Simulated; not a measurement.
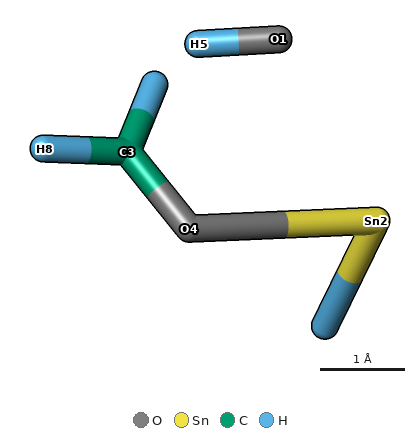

The structure as given in the input (stick view, seen at a tilt; atoms are numbered from 1 in the order of the input). Sticks mark near contacts.

**Run report: CH4O2Sn, single-point calculation**

- system: CH4O2Sn
- method: RKS PBE0-D4/def2-SVP

Figures and captions count atoms from 1; the log counts them from 0 in places.

The input
```yaml
crystal:
  periodic: [false, false, false]
  atoms:
    - { symbol: O, position_ang: [-1.571553, 0.238253, -0.454933] }
    - { symbol: Sn, position_ang: [-0.544696, 1.645855, 1.858299] }
    - { symbol: C, position_ang: [1.002094, 2.100431, -0.903287] }
    - { symbol: O, position_ang: [0.994749, 2.61706, 0.192697] }
    - { symbol: H, position_ang: [-1.322675, 0.688145, -1.270828] }
    - { symbol: H, position_ang: [-1.553126, 3.107771, 1.556596] }
    - { symbol: H, position_ang: [0.296165, 1.270953, -1.12987] }
    - { symbol: H, position_ang: [1.713502, 2.459677, -1.677754] }
basis:
  gaussian: { orbitals: def2-SVP }
hamiltonian:
  xc: pbe0
  dispersion: d4
output:
  forces: true
```

Run on 1 thread of Arm Neoverse V2, 24 GiB of memory available, shared host.

Command:
```bash
dft run input.yaml --threads 1 --pin off --max-ram 2560MiB --backend cpu --events-out ev --progress --plain --runs-dir out
```

What the program printed
```
Engine: dft, aarch64-unknown-linux-gnu
Functional definition: PBE0
  parameter a = 0.25
  parameter kappa = 0.804
  parameter beta = 0.06672455060314922
  exchange = (1 - a)*pbe_x(kappa = kappa, mu = beta*pi^2/3) + a*exact_x
  correlation = pbe_c(beta = beta)
952 factors; integrals over basis functions are off by at most 1.4e-3 eV
mean field evaluation 1: about -11005.9974 eV, gradient 6.5e1 eV
mean field evaluation 2: about -10814.2873 eV, gradient 1.9e2 eV
mean field evaluation 4: about -11013.5378 eV, gradient 3.0e1 eV
mean field evaluation 8: about -11015.0778 eV, gradient 6.9e-1 eV
mean field evaluation 16: about -11015.2565 eV, gradient 1.7e-4 eV
mean field -11015.25646452 eV, -404.8032086622 hartree, gradient 3.8e-5 eV, S^2 0.000000; 0 other end points of the search recorded, 0 dependent functions left out
the calculation of the forces begins
reference -11015.25649125 eV, -404.8032096446 hartree; 24, 24 occupied and 64, 64 virtual orbitals, 952 factors
Total energy: -11015.38980133 eV, -404.8081086997 hartree
Atom 0 at    -1.571553     0.238253    -0.454933 Å, force     1.141873     0.778711     1.803286 eV/Å
Atom 1 at    -0.544696     1.645855     1.858299 Å, force    -0.813400    -0.734925    -2.015340 eV/Å
Atom 2 at     1.002094     2.100431    -0.903287 Å, force    -0.026332    -0.077453    -0.283947 eV/Å
Atom 3 at     0.994749     2.617060     0.192697 Å, force    -0.182297    -0.078340     0.431272 eV/Å
Atom 4 at    -1.322675     0.688145    -1.270828 Å, force    -0.349592     0.370359    -0.042669 eV/Å
Atom 5 at    -1.553126     3.107771     1.556596 Å, force     0.145291    -0.134274     0.001983 eV/Å
Atom 6 at     0.296165     1.270953    -1.129870 Å, force     0.078592    -0.140506     0.079587 eV/Å
Atom 7 at     1.713502     2.459677    -1.677754 Å, force     0.005866     0.016429     0.025827 eV/Å
Dipole moment:     0.791117     0.544709     0.017667 e Å
```

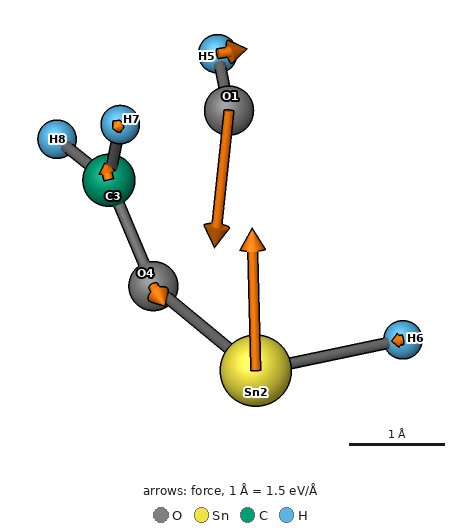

Forces on the atoms as orange arrows (ball-and-stick view, seen at a tilt; atoms are numbered from 1 in the order of the input); the smallest are left out. The largest act on Sn2 (2.29 eV/Å); O1 (2.27 eV/Å). The geometry is not a stationary point of this energy.

Summary

```csv
quantity,value
outcome,converged
total energy,−11015.3898 eV
mean-field energy,−11015.2565 eV
largest force (length of the vector),2.294 eV/Å
wall time,3.5 s
peak memory,0.16 GiB
```
